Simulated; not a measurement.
Consider CCuFO₂ (SMILES O=C=[O+][Cu-][F]).

The calculation's input:

```
crystal:
  periodic: [false, false, false]
  atoms:
    - {symbol: C, position_ang: [-3.476319, 2.233617, -2.406234]}
    - {symbol: Cu, position_ang: [-3.373593, -0.550814, -1.078416]}
    - {symbol: F, position_ang: [-3.283115, -2.058246, -0.199940]}
    - {symbol: O, position_ang: [-3.484542, 3.325890, -2.780776]}
    - {symbol: O, position_ang: [-3.471014, 1.124004, -2.039693]}
basis:
  gaussian:
    orbitals: def2-TZVPD
hamiltonian:
  xc: pbe0
output: {forces: true, orbitals: {seedname: orbitals}}
```

Launched as:

```sh
dft run input.yaml --threads 1 --pin off --max-ram 2610MiB --events-out events.jsonl --progress --plain --runs-dir runs
```

Geometry: B3LYP-D3(BJ)/def2-SVP.

Method: isolated molecule in a Gaussian basis; Kohn-Sham density functional theory, functional PBE0.

> Predict the electron density and electron localisation function between the atoms.

C–O (1.15 Å): the density is about 3.8 e/Å³ at the midpoint; the ELF peaks at about 0.80 between the atoms; a multiple bond.
Cu–F (1.75 Å): ρ is about 0.9 e/Å³ halfway; the ELF peaks at about 0.80 in the valence shell of F, 0.5 Å from its nucleus, and is about 0.15 at the midpoint.
Cu–O (1.93 Å): ρ at the midpoint is about 0.51 e/Å³; the ELF peaks at about 0.90 in the valence shell of O, 0.6 Å from its nucleus, and is about 0.10 at the midpoint.

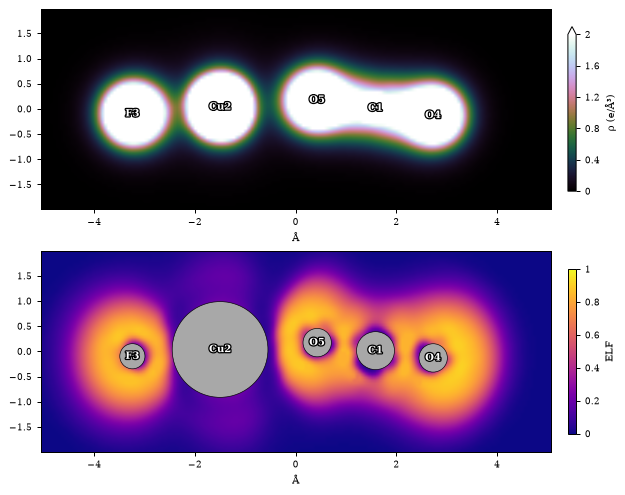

Computed electron density and electron localisation function on the molecular plane, in this order. Grey discs cover the atomic cores in the ELF map. 

The run behind this (5 atoms in its input) took 14 s of wall time on one thread of Arm Neoverse V1. The host was shared, and the program was a development build.
